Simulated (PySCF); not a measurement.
Consider C10H22N2Si (SMILES C=C[Si](C=C)(N(C)CC)N(C)CC).

```yaml
atoms:
  - { symbol: Si, position_ang: [0.5734, -0.1562, 0.3267] }
  - { symbol: C, position_ang: [0.5523, -0.1604, 2.2013] }
  - { symbol: C, position_ang: [0.0019, 0.8461, 2.8916] }
  - { symbol: H, position_ang: [1.0259, -0.9709, 2.7722] }
  - { symbol: H, position_ang: [-0.4722, 1.6914, 2.3787] }
  - { symbol: H, position_ang: [-0.0014, 0.8788, 3.9873] }
  - { symbol: C, position_ang: [2.3533, -0.1169, -0.2617] }
  - { symbol: C, position_ang: [3.4063, 0.0606, 0.5453] }
  - { symbol: H, position_ang: [2.5511, -0.2714, -1.3322] }
  - { symbol: H, position_ang: [3.2815, 0.2261, 1.6221] }
  - { symbol: H, position_ang: [4.4393, 0.0520, 0.1774] }
  - { symbol: N, position_ang: [-0.2167, 1.2397, -0.3495] }
  - { symbol: C, position_ang: [-1.6524, 1.3101, -0.4538] }
  - { symbol: C, position_ang: [0.4908, 2.4498, -0.7084] }
  - { symbol: C, position_ang: [0.5447, 2.7181, -2.2071] }
  - { symbol: H, position_ang: [-2.0802, 2.1035, 0.1918] }
  - { symbol: H, position_ang: [-1.9931, 1.5116, -1.4871] }
  - { symbol: H, position_ang: [-2.0988, 0.3524, -0.1489] }
  - { symbol: H, position_ang: [0.0272, 3.3178, -0.1964] }
  - { symbol: H, position_ang: [1.5193, 2.3865, -0.3195] }
  - { symbol: H, position_ang: [1.0679, 3.6637, -2.4191] }
  - { symbol: H, position_ang: [1.0791, 1.9070, -2.7262] }
  - { symbol: H, position_ang: [-0.4625, 2.7918, -2.6455] }
  - { symbol: N, position_ang: [-0.2659, -1.5721, -0.2279] }
  - { symbol: C, position_ang: [-0.4773, -1.7645, -1.6400] }
  - { symbol: C, position_ang: [-0.7633, -2.6275, 0.6260] }
  - { symbol: C, position_ang: [-2.2657, -2.5718, 0.8745] }
  - { symbol: H, position_ang: [0.0256, -2.6774, -2.0153] }
  - { symbol: H, position_ang: [-1.5494, -1.8477, -1.9034] }
  - { symbol: H, position_ang: [-0.0824, -0.9060, -2.2050] }
  - { symbol: H, position_ang: [-0.4965, -3.6081, 0.1844] }
  - { symbol: H, position_ang: [-0.2419, -2.5877, 1.5951] }
  - { symbol: H, position_ang: [-2.6036, -3.4357, 1.4681] }
  - { symbol: H, position_ang: [-2.5298, -1.6547, 1.4239] }
  - { symbol: H, position_ang: [-2.8316, -2.5747, -0.0702] }
```

Geometry: PBE0-D3(BJ)/def2-SVP.

Level of theory: PySCF, CAM-B3LYP/def2-SVPD, SCF density, gas phase.

**Predict the electron density and electron localisation function between the atoms.**

C–N (1.44 Å): the density is about 2 e/Å³ at the midpoint; the ELF peaks at about 0.90 between the atoms: localised, covalent bonding.
Si–N (1.74 Å): the density is about 1.1 e/Å³ at the midpoint; the ELF peaks at about 0.90 between the atoms: a polar covalent bond.
C–H (1.10 Å): the density is about 2 e/Å³ at the midpoint; the ELF climbs to about 1 towards the hydrogen, as it does in any bond to H; an ordinary covalent bond to hydrogen.

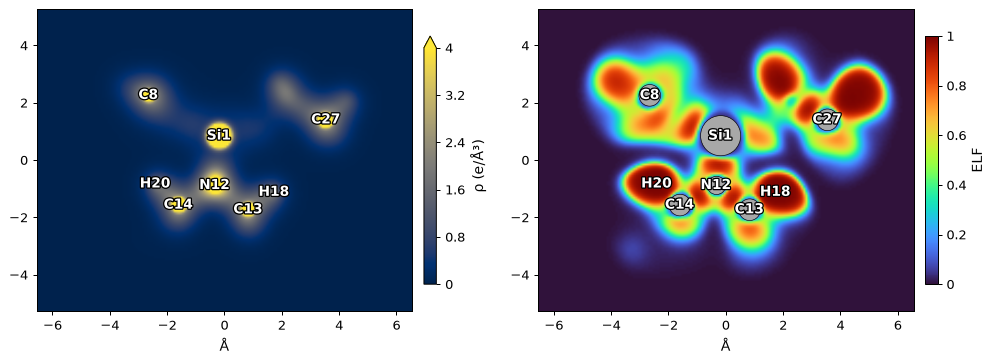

Computed electron density and electron localisation function on the plane of atoms Si1, N12 and C14, in this order. Grey discs cover the atomic cores in the ELF map. 

Run time: the TDDFT CAM-B3LYP/def2-SVPD run behind this (35 atoms in its input) took 3.1 min (wall time) on 2 threads of Intel Xeon 6975P-C, with a peak memory of 3.9 GiB. The host was shared, so the time is rough.
